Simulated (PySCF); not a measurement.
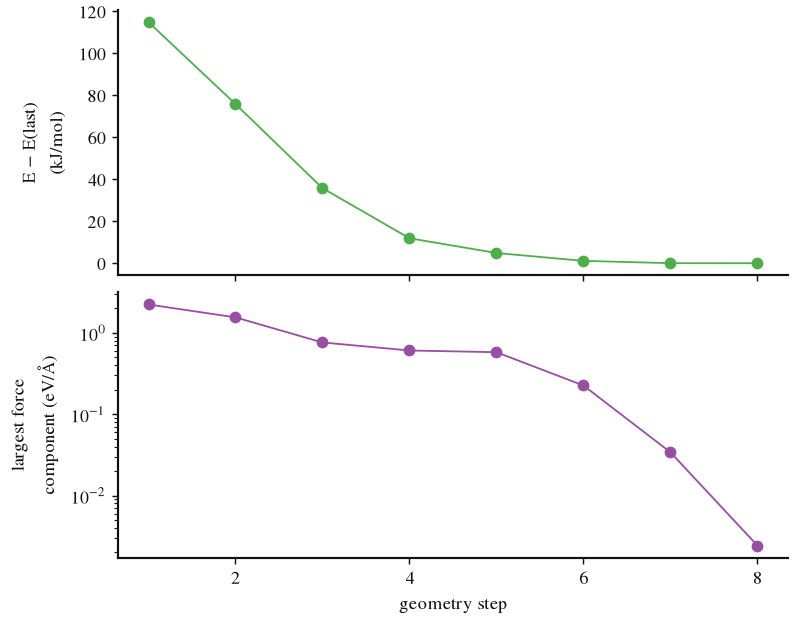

History of a geometry optimisation. The start has point group C2v, which is kept, and the end D∞h. A held symmetry can leave a saddle point.

- system: GaI2 molecule (charge +1)
- method: RKS-based PBE0, Ga def2-TZVP, I def2-TZVP with ECP28; non-relativistic Hamiltonian with scalar-relativistic core potentials; density fitting in PySCF 2.14.0

**How did it end, and what did it gain?**

The optimisation met its thresholds at geometry 8, counting the start as the first. The energy fell by about 110 kJ/mol from the first step to the last. The largest force component goes from about 2.2 eV/Å at the start to 2.4 × 10⁻³ eV/Å at the end.

The PySCF run behind this (3 atoms in its input) needed 24 s on 4 threads (processor not recorded).
